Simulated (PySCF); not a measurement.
**Ge₄H₄Se₆: density, localisation and related maps**

Input file:

```
{"job": {"kind": "uv", "xc": "B3LYP", "basis": "def2-SVPD", "ip": false, "nstates": 15}, "charge": 0, "multiplicity": 1}
Ge    -0.489665    -0.133463     2.158460
H     -0.829763    -0.234361     3.654303
Se     1.587567     0.982388     2.081288
Ge     1.926363     1.053100    -0.247884
H      3.263016     1.790283    -0.422290
Se     2.273027    -1.065897    -1.221176
Ge     0.157369    -2.038164    -0.848689
H      0.261801    -3.452262    -1.441700
Se    -0.358498    -2.370567     1.427666
Se    -1.595270    -1.017479    -2.046256
Ge    -1.596726     1.115127    -1.049531
H     -2.708301     1.892111    -1.773018
Se    -2.274689     1.075089     1.205407
Se     0.364327     2.360295    -1.433370
```

Launched as:

```sh
OMP_NUM_THREADS=2 python probes_run.py task.json out
```

Geometry: PBE0-D3(BJ)/def2-SVP.

Method: PySCF, B3LYP/def2-SVPD, SCF density, gas phase.

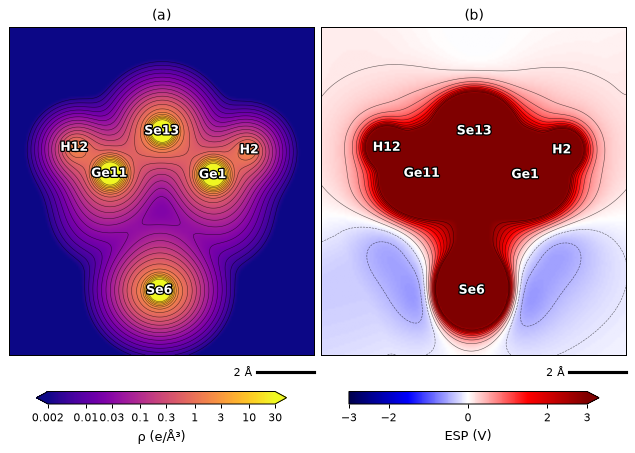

Figure 1. (a) total electron density; (b) molecular electrostatic potential on the plane of atoms H2, Ge1 and Se13.

Q: Interpret the plot.

A:
- The plane passes through Ge, H and Se nuclei.
- Ge–Se (2.36 Å): ρ at the midpoint is about 0.63 e/Å³.
- Ge–H (1.54 Å): ρ is about 1.1 e/Å³ halfway.
- In this plane, outside the dense part of the molecule, the potential is most negative (−0.6 V) near Se6 and Se13.

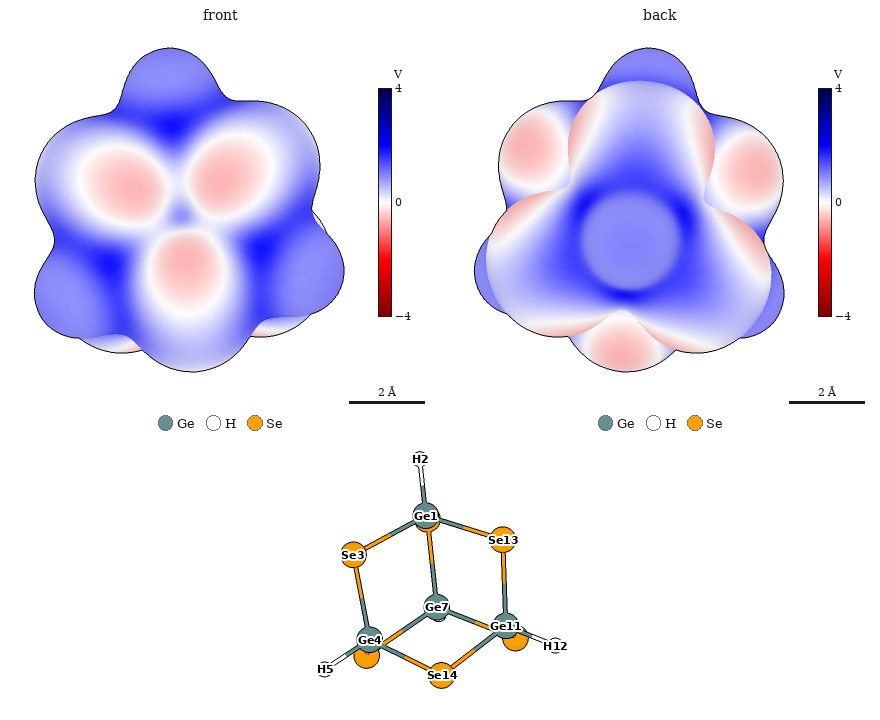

Figure 2. The electrostatic potential painted on the density surface at 0.004 e/bohr³, seen from the front and from behind; red is negative and blue positive. The bare structure is drawn below in the same view.

Q: Where is the surface potential most negative and most positive?

A: The most negative region (about −0.6 V) lies over the Se atoms, the most positive (about +3.2 V) over Ge1, Ge4, Ge7 and Ge11.

Q: What dipole moment does the calculation give?

A: Its dipole moment is 0.05 D.

The TDDFT B3LYP/def2-SVPD run behind this (14 atoms in its input) needed 8.8 min on 2 threads of Intel Xeon Platinum 8259CL, with a peak memory of 3.8 GiB. The host was shared, so the time is rough.
